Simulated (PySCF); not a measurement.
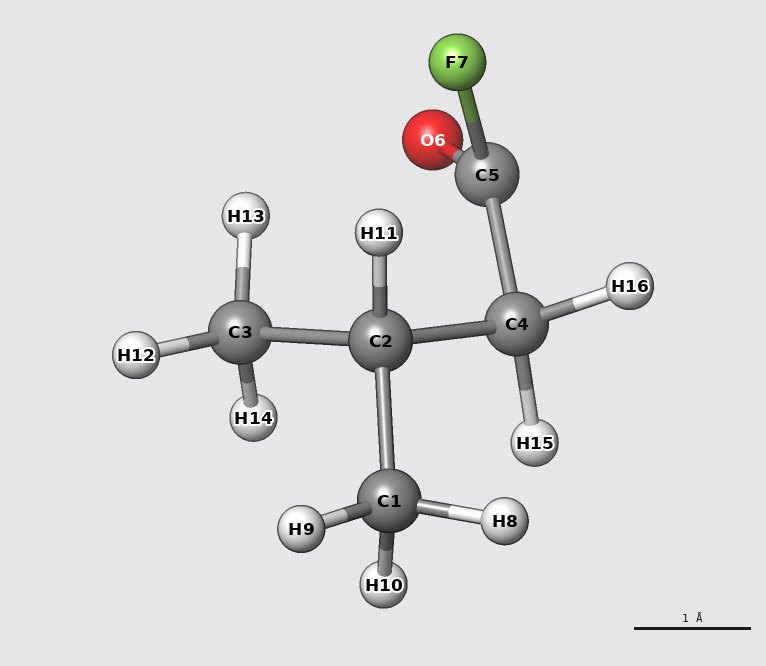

Atoms carry their numbers in the input. Geometry: a distorted geometry made from a computed GFN2-xTB structure, not a minimum.

Which atoms are bonded, and how long are the bonds?

```
  bond  length (Å)   order
 C1–C2       1.497  single
 C1–H8       1.062  single
 C1–H9       1.080  single
C1–H10       1.213  single
 C2–C3       1.580  single
 C2–C4       1.506  single
C2–H11       1.104  single
C3–H12       1.123  single
C3–H13       1.148  single
C3–H14       1.102  single
 C4–C5       1.518  single
C4–H15       1.167  single
C4–H16       1.140  single
 C5–O6       1.214  double
 C5–F7       1.503  single
```

The PBE0/pcSseg-1 NMR shielding run behind this (16 atoms in its input) took 21 s (wall time) on one thread of Arm Neoverse V1, with a peak memory of 0.74 GiB. The host was shared with other jobs, which can slow a run.
